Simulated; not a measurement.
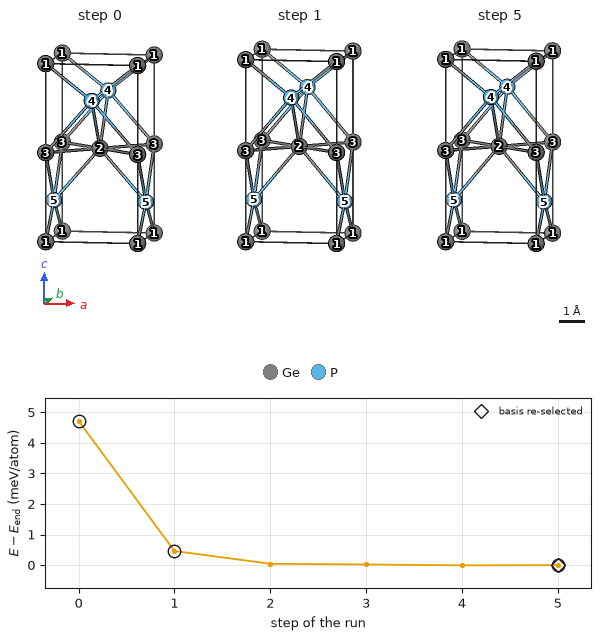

Frames of a relaxation of solid Ge$_{3}$P$_{2}$ (a generated structure, set up in P-4m2), marked on the history of the run. The picture is a ball-and-stick view of the cell of the calculation, seen slightly off an axis.

The calculation used an electronic-structure code, DFT PBE, scalar-relativistic, plane waves, PAW. Settings: plane-wave cutoff 420 eV; k-point mesh 10 × 10 × 6; occupations gaussian; smearing width 0.1 eV; no spin polarisation; cell and atoms relaxed; force threshold 0.01 eV/Å; at most 80 steps.

### What happens along the run?

The largest moves relative to the cell, 0.019 Å, are those of P4 and P5. P5 goes along −c. Ge stays in place. Cell: a = b 3.803 → 3.744 Å (−1.6 %), c 7.299 → 7.473 Å (+2.4 %). Volume −0.8 %. Among the contacts that change: Ge2–Ge3 2.689 → 2.647 Å, Ge2–P4 2.877 → 2.911 Å, Ge1–P4 2.416 → 2.403 Å. The space group stays P-4m2 (No. 115). After 4 accepted moves (5 points after the start) the energy has fallen by 4.7 meV per atom. The largest force component goes from 0.052 to under 0.0001 eV/Å. The pressure goes from −0.17 to 0.01 GPa. At 1 point the geometry stayed and the basis and grid were re-selected for the new cell (energy shift of less than 0.05 meV per atom at most each time). Energy changes below include the shifts from bases selected anew. From step 0 to 1: energy −4.3 meV per atom. From step 1 to 5: volume −0.7 %, energy −0.5 meV per atom.

```json
{"step": "0", "E − E(0), meV/atom": "0.00", "largest force component, eV/Å": "0.0521", "pressure, GPa": "-0.17", "volume, Å³/atom": "21.115", "note": ""}
{"step": "1", "E − E(0), meV/atom": "-4.26", "largest force component, eV/Å": "0.0758", "pressure, GPa": "-0.44", "volume, Å³/atom": "21.104", "note": ""}
{"step": "2", "E − E(0), meV/atom": "-4.68", "largest force component, eV/Å": "0.0412", "pressure, GPa": "0.01", "volume, Å³/atom": "20.940", "note": ""}
{"step": "3", "E − E(0), meV/atom": "-4.70", "largest force component, eV/Å": "0.0272", "pressure, GPa": "-0.06", "volume, Å³/atom": "20.976", "note": ""}
{"step": "4", "E − E(0), meV/atom": "-4.73", "largest force component, eV/Å": "0.0000", "pressure, GPa": "0.01", "volume, Å³/atom": "20.952", "note": ""}
{"step": "5", "E − E(0), meV/atom": "-4.72", "largest force component, eV/Å": "0.0001", "pressure, GPa": "0.01", "volume, Å³/atom": "20.952", "note": "same geometry, new basis"}
```

Timing: the PBE cell relaxation behind this (5 atoms in its input) took 2.4 min of wall time on one thread of Intel Xeon Platinum 8488C (Sapphire Rapids), with a peak memory of 0.55 GiB. Launch command: `dft run input.yaml --threads 1 --pin off --max-ram 2048MiB --backend cpu --events-out ev --progress --plain --runs-dir out`. The host was shared, and the program was a development build.
